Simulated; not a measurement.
# ZrGeTe3 (built on the sites of a database entry of ZrPbO3): a soft mode frozen in, part 2 of 3

Which phase does ZrGeTe3 (built on the sites of a database entry of ZrPbO3) fall into along its unstable mode, and how much energy does it gain?

DFT PBEsol, scalar-relativistic, plane waves, PAW.

So far, highest frequency on the path or at a solved wavevector (cm⁻¹): step 2 (the dispersion) 222. Also lowest frequency on the path (cm⁻¹): step 2 -122.

The structure was built from a prototype and need not be the compound's stable phase.

## 6. Relaxation from the frozen mode

Starting from the lowest point found, all atoms and the cell are let go, so that strain and other modes of the same symmetry can join in.

Contents of input.yaml:

```yaml
crystal:
  lattice:
    - [5.4945053089, 0.0, 0.0]
    - [0.0, 5.4945053089, 0.0]
    - [0.0, 0.0, 5.4945053089]
  atoms:
    - { symbol: Zr, position: [0.0, 0.0095485433, 0.0] }
    - { symbol: Ge, position: [0.5, 0.6092000037, 0.5] }
    - { symbol: Te, position: [0.5, -0.0328734895, 0.0] }
    - { symbol: Te, position: [0.0, -0.0328734895, 0.5] }
    - { symbol: Te, position: [0.0, 0.496763958, 0.0] }
kpoints:
  mp_grid: { grid: [6, 6, 6] }
hamiltonian:
  xc: pbesol
scf:
  occupations: { method: methfessel_paxton, width: 0.15 }
output:
  forces: true
  stress: true
  eigenvalues: true
relax:
  adjacent_minimum: "off"
  f_tol: 0.002
  max_steps: 120
  cell: { stress_tol: 0.03 }
```

Started as:

```sh
> dft run input.yaml --threads 8 --pin off --max-ram 14336MiB --backend cpu --events-out ev --progress --plain --runs-dir out
```

Numbers of over 12 decimals in the logs are rounded to 6 here.

The log of the run:

```text
[...]
Crystal: 5 atoms, lattice volume = 165.877 Å³
Basis set: ecut = 420 eV, 3239 PW (Γ), exchange–correlation on 80×80×80 points (8 copies of the dense FFT grid, shifted against one another)
Bands: 45, of which v1, the nominal top of the filled ones, is band 37 counted from 1 (36 counted from 0)
Symmetry: 8 space group operations
[...]
k-points: 40 of 216 (time reversal used)
[...]
SCF iter   1: F=—  HF=-29086.592711 eV  |F-HF|=—  |Δ(HF+E_count)|=         —  Δρ=2.89e-3  dr2=1.82e-2  ethr=1.77e-3  ⟨swp⟩=7.1  Hψ=7381  notcnv=0
[...]
SCF iter   7: F=-29086.589130 eV  HF=-29086.589130 eV  |F-HF|=7.47e-9  |Δ(HF+E_count)|=   7.30e-8  S|Δr|=    0.00e0  Δρ=3.29e-6  dr2=1.78e-8  ethr=1.35e-10  ⟨swp⟩=10.5  Hψ=7565  notcnv=0
SCF 1 converged in 7 iterations: F = -29086.589130 eV  dr2 = 1.78e-8
[...]
relax step   1: F+E_penalty+E_count = -29086.58912981 eV  Δ(F+E_penalty+E_count) = +0.000e0 eV  max|allowed force component| = 1.470e0 eV/Å  Δτ_max = 0.0000 Å  P = +0.500 GPa  Ω = 165.877 Å³  (7 SCF iters, dr2 threshold 1.00e-7 eV, accepted)
Crystal: 5 atoms, lattice volume = 168.641 Å³
Basis set: ecut = 420 eV, 3287 PW (Γ), exchange–correlation on 80×80×80 points (8 copies of the dense FFT grid, shifted against one another)
[...]
SCF iter   7: F=-29087.023121 eV  HF=-29087.023121 eV  |F-HF|=2.10e-7  |Δ(HF+E_count)|=   1.07e-6  S|Δr|=    0.00e0  Δρ=1.41e-5  dr2=3.84e-7  ethr=6.76e-10  ⟨swp⟩=8.9  Hψ=9339  notcnv=0
SCF 2 converged in 7 iterations: F = -29087.023121 eV  dr2 = 3.84e-7
relax step   2: F+E_penalty+E_count = -29087.02312113 eV  Δ(F+E_penalty+E_count) = -4.340e-1 eV  max|allowed force component| = 1.192e0 eV/Å  Δτ_max = 0.1950 Å  P = +0.056 GPa  Ω = 168.641 Å³  energy of the carried Pulay correction = -3.963e-4 eV  (7 SCF iters, dr2 threshold 5.00e-7 eV, accepted)
Crystal: 5 atoms, lattice volume = 169.107 Å³
[...]
SCF iter   8: F=-29087.337871 eV  HF=-29087.337871 eV  |F-HF|=5.94e-9  |Δ(HF+E_count)|=   5.77e-7  S|Δr|=    0.00e0  Δρ=4.00e-6  dr2=3.86e-8  ethr=6.76e-10  ⟨swp⟩=9.9  Hψ=7297  notcnv=0
SCF 3 converged in 8 iterations: F = -29087.337871 eV  dr2 = 3.86e-8
relax step   3: F+E_penalty+E_count = -29087.33787091 eV  Δ(F+E_penalty+E_count) = -3.147e-1 eV  max|allowed force component| = 5.219e-1 eV/Å  Δτ_max = 0.1950 Å  P = +0.718 GPa  Ω = 169.107 Å³  energy of the carried Pulay correction = -4.625e-4 eV  (8 SCF iters, dr2 threshold 5.00e-7 eV, accepted)
[... from here on, the SCF cycles and remarks between the steps are left out ...]
relax step   4: F+E_penalty+E_count = -29087.45663318 eV  Δ(F+E_penalty+E_count) = -1.188e-1 eV  max|allowed force component| = 3.202e-1 eV/Å  Δτ_max = 0.1947 Å  P = -0.057 GPa  Ω = 171.565 Å³  energy of the carried Pulay correction = -8.087e-4 eV  (9 SCF iters, dr2 threshold 5.00e-7 eV, accepted)
relax step   5: F+E_penalty+E_count = -29087.48712660 eV  Δ(F+E_penalty+E_count) = -3.049e-2 eV  max|allowed force component| = 2.982e-1 eV/Å  Δτ_max = 0.0870 Å  P = +0.147 GPa  Ω = 172.430 Å³  energy of the carried Pulay correction = -9.292e-4 eV  (8 SCF iters, dr2 threshold 5.00e-7 eV, accepted)
relax step   6: F+E_penalty+E_count = -29087.49921120 eV  Δ(F+E_penalty+E_count) = -1.208e-2 eV  max|allowed force component| = 6.196e-2 eV/Å  Δτ_max = 0.0402 Å  P = +0.028 GPa  Ω = 173.033 Å³  energy of the carried Pulay correction = -1.013e-3 eV  (8 SCF iters, dr2 threshold 5.00e-7 eV, accepted)
relax step   7: F+E_penalty+E_count = -29087.50918320 eV  Δ(F+E_penalty+E_count) = -9.972e-3 eV  max|allowed force component| = 2.194e-1 eV/Å  Δτ_max = 0.0840 Å  P = -0.063 GPa  Ω = 172.775 Å³  energy of the carried Pulay correction = -9.771e-4 eV  (8 SCF iters, dr2 threshold 4.46e-7 eV, accepted)
relax step   8: F+E_penalty+E_count = -29087.51579074 eV  Δ(F+E_penalty+E_count) = -6.608e-3 eV  max|allowed force component| = 5.477e-2 eV/Å  Δτ_max = 0.0137 Å  P = +0.000 GPa  Ω = 172.760 Å³  energy of the carried Pulay correction = -9.751e-4 eV  (6 SCF iters, dr2 threshold 5.00e-7 eV, accepted)
relax step   9: F+E_penalty+E_count = -29087.51826730 eV  Δ(F+E_penalty+E_count) = -2.477e-3 eV  max|allowed force component| = 2.294e-2 eV/Å  Δτ_max = 0.0111 Å  P = -0.023 GPa  Ω = 173.018 Å³  energy of the carried Pulay correction = -1.011e-3 eV  (7 SCF iters, dr2 threshold 1.87e-7 eV, accepted)
relax step  10: F+E_penalty+E_count = -29087.51974636 eV  Δ(F+E_penalty+E_count) = -1.479e-3 eV  max|allowed force component| = 3.362e-2 eV/Å  Δτ_max = 0.0263 Å  P = +0.015 GPa  Ω = 173.176 Å³  energy of the carried Pulay correction = -1.033e-3 eV  (9 SCF iters, dr2 threshold 3.29e-8 eV, accepted)
relax step  11: F+E_penalty+E_count = -29087.51991268 eV  Δ(F+E_penalty+E_count) = -1.663e-4 eV  max|allowed force component| = 2.377e-2 eV/Å  Δτ_max = 0.0136 Å  P = +0.010 GPa  Ω = 173.699 Å³  energy of the carried Pulay correction = -1.105e-3 eV  (7 SCF iters, dr2 threshold 7.06e-8 eV, accepted)
relax step  12: F+E_penalty+E_count = -29087.51995435 eV  Δ(F+E_penalty+E_count) = -4.167e-5 eV  max|allowed force component| = 1.210e-3 eV/Å  Δτ_max = 0.0029 Å  P = -0.004 GPa  Ω = 173.655 Å³  energy of the carried Pulay correction = -1.099e-3 eV  (5 SCF iters, dr2 threshold 3.53e-8 eV, accepted)
relax step  13: F+E_penalty+E_count = -29087.52316205 eV  Δ(F+E_penalty+E_count) = -3.208e-3 eV  max|allowed force component| = 4.129e-3 eV/Å  Δτ_max = 0.0000 Å  P = +0.027 GPa  Ω = 173.655 Å³  stress off target by 8.44e-2 GPa  SCF on the basis re-selected at this cell (its energy is not comparable with the rows above)  (11 SCF iters)
relax step  14: F+E_penalty+E_count = -29087.52353159 eV  Δ(F+E_penalty+E_count) = -3.695e-4 eV  max|allowed force component| = 2.614e-2 eV/Å  Δτ_max = 0.0091 Å  P = -0.080 GPa  Ω = 174.432 Å³  energy of the carried Pulay correction = -1.072e-4 eV  (9 SCF iters, dr2 threshold 1.78e-8 eV, accepted)
relax step  15: F+E_penalty+E_count = -29087.52393057 eV  Δ(F+E_penalty+E_count) = -3.990e-4 eV  max|allowed force component| = 1.216e-2 eV/Å  Δτ_max = 0.0134 Å  P = -0.029 GPa  Ω = 174.670 Å³  energy of the carried Pulay correction = -1.448e-4 eV  (8 SCF iters, dr2 threshold 4.27e-8 eV, accepted)
relax step  16: F+E_penalty+E_count = -29087.52394931 eV  Δ(F+E_penalty+E_count) = -1.873e-5 eV  max|allowed force component| = 2.827e-3 eV/Å  Δτ_max = 0.0021 Å  P = -0.001 GPa  Ω = 174.656 Å³  energy of the carried Pulay correction = -1.432e-4 eV  (6 SCF iters, dr2 threshold 9.25e-9 eV, accepted)
relax step  17: F+E_penalty+E_count = -29087.52395085 eV  Δ(F+E_penalty+E_count) = -1.542e-6 eV  max|allowed force component| = 8.365e-4 eV/Å  Δτ_max = 0.0002 Å  P = +0.000 GPa  Ω = 174.650 Å³  energy of the carried Pulay correction = -1.423e-4 eV  (5 SCF iters, dr2 threshold 4.99e-10 eV, accepted)
[...]
SCF iter   9: F=-29087.524081 eV  HF=-29087.524081 eV  |F-HF|=1.09e-11  |Δ(HF+E_count)|=  5.82e-11  S|Δr|=    0.00e0  Δρ=5.68e-8  dr2=1.46e-11  ethr=1.00e-12  ⟨swp⟩=5.1  Hψ=7948  notcnv=0
SCF 18 converged in 9 iterations: F = -29087.524081 eV  dr2 = 1.46e-11
relax step  18: F+E_penalty+E_count = -29087.52408121 eV  Δ(F+E_penalty+E_count) = -1.304e-4 eV  max|allowed force component| = 8.721e-4 eV/Å  Δτ_max = 0.0000 Å  P = -0.001 GPa  Ω = 174.650 Å³  stress off target by 1.72e-3 GPa  SCF on the basis re-selected at this cell (its energy is not comparable with the rows above)  (9 SCF iters)
[...]
SCF converged after 9 iterations
[...]
Free energy (F): -29087.524081 eV
[...]
Internal energy: -29087.523981 eV  (E = F + TS)
E sigma→0 (E₀):  -29087.524056 eV
Entropy (-TS):   -0.000101 eV (-0.020 meV/atom)
Fermi energy:    7.206339 eV
Step filling:    the computed levels leave a gap of 0.0462 eV = 0.3 smearing widths at the electron count; against every level under it full and every level over it empty, smearing changes F+E_penalty+E_count by -0.444 meV and its σ→0 estimate by -0.419 meV
[...]
--- Forces (eV/Å), atoms counted from 1 ---
  atom   1  Zr    -0.00000000     0.00087229     0.00000000
  atom   2  Ge     0.00000000     0.00004971     0.00000000
  atom   3  Te     0.00000000    -0.00008702     0.00000000
  atom   4  Te     0.00000000    -0.00008702     0.00000000
  atom   5  Te     0.00000000    -0.00074712     0.00000000
  max |Σ_I F_I| component: 8.50e-7 eV/Å
--- Stress (GPa, compression-positive) ---
        0.000106       0.000000       0.000000
        0.000000      -0.001721       0.000000
        0.000000       0.000000       0.000106
  P = ⅓ Tr σ = -0.0005 GPa (-0.005 kbar)
--- Band table (eV; the first three rows and the last of 40) ---
  k-point 0: bands = [... 33 lower, 5.4071, 5.9312, 5.9312, 6.1990, 7.1821, 7.3518, 9.1128, 9.1610, ... 4 higher]
  k-point 1: bands = [... 33 lower, 5.2883, 5.6418, 5.8382, 6.3106, 7.5617, 7.5945, 8.7672, 9.0311, ... 4 higher]
  k-point 2: bands = [... 33 lower, 5.3482, 5.5967, 5.8549, 6.3136, 7.7463, 7.7879, 8.2206, 9.2777, ... 4 higher]
  k-point 39: bands = [... 33 lower, 5.0911, 6.6117, 6.6117, 7.2347, 8.0651, 8.4179, 8.4179, 9.6062, ... 4 higher]
--- Relaxed structure (16 steps of the walk, 16 accepted, 2 SCFs on fresh bases) ---
  F+E_penalty+E_count = -29087.52408121 eV   max|allowed force component| = 8.721e-4 eV/Å   (the final SCF, on the basis selected at the relaxed cell)
  cell:  # Å, volume = 174.6495 Å³
    - [5.292437, 0, 0]
    - [0, 6.235281, 0.0]
    - [0, 0.0, 5.292437]
  atoms:
    - { symbol: Zr, position: [0, 0.072176, 0] }
    - { symbol: Ge, position: [0.500000, 0.690494, 0.500000] }
    - { symbol: Te, position: [0.500000, -0.102153, 0] }
    - { symbol: Te, position: [0, -0.102153, 0.500000] }
    - { symbol: Te, position: [0, 0.491401, 0] }
```

Wall time 84 s (8 threads of Arm Neoverse V2, shared host); peak memory 0.76 GiB.

The steps of the relaxation:

```csv
step,energy less that of the first step (eV),largest force component (eV/Å),pressure (GPa),volume (Å³)
1,0.0000,1.4696,0.50,165.88
2,-0.4340,1.1918,0.06,168.64
3,-0.7487,0.5219,0.72,169.11
4,-0.8675,0.3202,-0.06,171.57
5,-0.8980,0.2982,0.15,172.43
6,-0.9101,0.0620,0.03,173.03
7,-0.9201,0.2194,-0.06,172.78
8,-0.9267,0.0548,0.00,172.76
9,-0.9291,0.0229,-0.02,173.02
10,-0.9306,0.0336,0.01,173.18
11,-0.9308,0.0238,0.01,173.70
12,-0.9308,0.0012,0.00,173.66
13*,-0.9340,0.0041,0.03,173.66
14,-0.9344,0.0261,-0.08,174.43
15,-0.9348,0.0122,-0.03,174.67
16,-0.9348,0.0028,0.00,174.66
17,-0.9348,0.0008,0.00,174.65
18*,-0.9350,0.0009,0.00,174.65
```

Relaxation steps marked * repeat the geometry before them on a plane-wave basis chosen anew for their cell, so energy and pressure can jump there.

The run keeps the 8 symmetry operations that it works with, so distortions that break them were not tested.

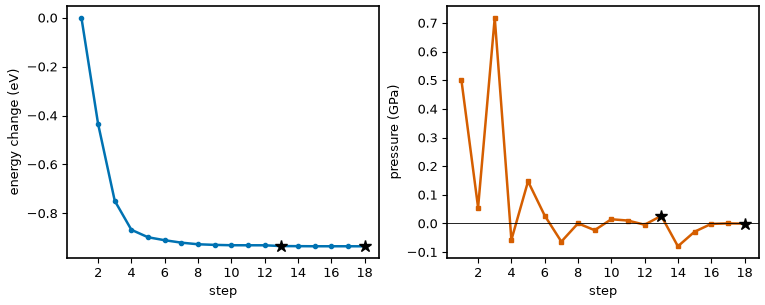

Energy and pressure along the relaxation. Stars mark steps on a basis chosen anew.

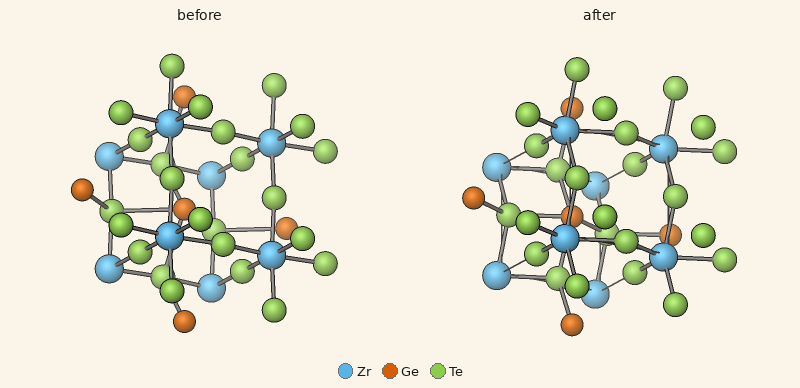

Before and after, at one scale. Bonds to atoms that aren't drawn are left out.

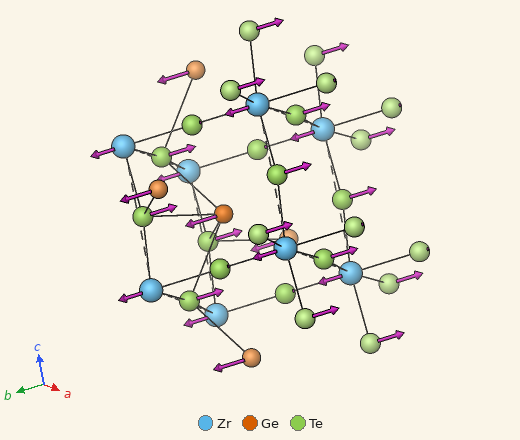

Displacements in the relaxation, exaggerated, measured against the changing cell; the longest in the cell stands for 0.51 Å. Some periodic images of atoms are drawn too.

```csv
cell as run,before,after,change
a (Å),5.495,5.292,-3.7 %
b (Å),5.495,6.235,+13.5 %
c (Å),5.495,5.292,-3.7 %
volume (Å³/atom),33.18,34.93,+5.3 %
```

The atoms that moved most (Å, as changes of fractional coordinates times the final cell):

```csv
atom,dx,dy,dz,length
Ge2,0.000,0.507,0.000,0.507
Te3,0.000,-0.432,0.000,0.432
Te4,0.000,-0.432,0.000,0.432
Zr1,0.000,0.390,0.000,0.390
Te5,0.000,-0.033,0.000,0.033
```

The relaxed structure:

```xyz
5
Lattice="5.2924 0.0000 0.0000 0.0000 6.2353 0.0000 0.0000 0.0000 5.2924" Properties=species:S:1:pos:R:3 pbc="T T T"
Zr    0.0000    0.4500    0.0000
Ge    2.6462    4.3054    2.6462
Te    2.6462   -0.6370    0.0000
Te    0.0000   -0.6370    2.6462
Te    0.0000    3.0640    0.0000
```

This step gave:

```yaml
pressure: -5.03e-4 GPa
volume_per_atom: 34.93 Å³
```

The distorted start has space group P4mm; the relaxation ends in P4mm.

## 7. The new phase in its own primitive cell

The relaxed structure is symmetrised, reduced to its primitive cell and relaxed tightly, as its phonons need.

input.yaml, the sections that differ from step 6:

```yaml
crystal:
  lattice:
    - [5.292437062, 0.0, 0.0]
    - [0.0, 5.292437062, 0.0]
    - [0.0, 0.0, 6.2352811969]
  atoms:
    - { symbol: Zr, position: [0.0, 0.0, 0.9278240985] }
    - { symbol: Ge, position: [0.5, 0.5, 0.3095060452] }
    - { symbol: Te, position: [0.5, 0.0, 0.1021528934] }
    - { symbol: Te, position: [0.0, 0.5, 0.1021528934] }
    - { symbol: Te, position: [0.0, 0.0, 0.5085985435] }
relax:
  adjacent_minimum: "off"
  f_tol: 0.001
  max_steps: 60
  cell: { stress_tol: 0.01 }
# kpoints, hamiltonian, scf, output: as in step 6
```

The log of the run:

```text
[...]
Crystal: 5 atoms, lattice volume = 174.650 Å³
Basis set: ecut = 420 eV, 3421 PW (Γ), exchange–correlation on 72×72×90 points (8 copies of the dense FFT grid, shifted against one another)
Bands: 45, of which v1, the nominal top of the filled ones, is band 37 counted from 1 (36 counted from 0)
Symmetry: 8 space group operations
[...]
k-points: 40 of 216 (time reversal used)
[...]
cell:  # Å, volume = 174.6495 Å³
    - [5.292437062, 0.0, 0.0]
    - [0.0, 5.292437062, 0.0]
    - [0.0, 0.0, 6.2352811969]
  atoms:
    - { symbol: Zr, position: [0.0, 0.0, 0.927824] }
    - { symbol: Ge, position: [0.500000, 0.500000, 0.3095060452] }
    - { symbol: Te, position: [0.500000, 0.0, 0.1021528934] }
    - { symbol: Te, position: [0.0, 0.500000, 0.1021528934] }
    - { symbol: Te, position: [0.0, 0.0, 0.5085985435] }
[key lines of the parts left out:]
SCF converged after 9 iterations
Free energy (F): -29087.524081 eV
Fermi energy:    7.206341 eV
P = ⅓ Tr σ = -0.0005 GPa (-0.005 kbar)
```

Wall time 10 s (8 threads); peak memory 0.76 GiB; 76 s of CPU time.

Little changed from the start: no atom moved by 0.005 Å and no cell edge by 0.1 %.

The largest force component left is 0.87 meV/Å and the pressure is -0.001 GPa, within the tolerances set. The cell now holds 34.93 Å³/atom.

[end of part 2 of 3]

[Logs are printed without paths, hosts, clocks, repeated set-up lines and the standing remarks that a program may print on its own settings, such as how far it seeks lower states.]

[Hosts, paths, dates, database ids (printed as entryN), source tags and the programs' standing remarks are cut or masked in the printed files.]
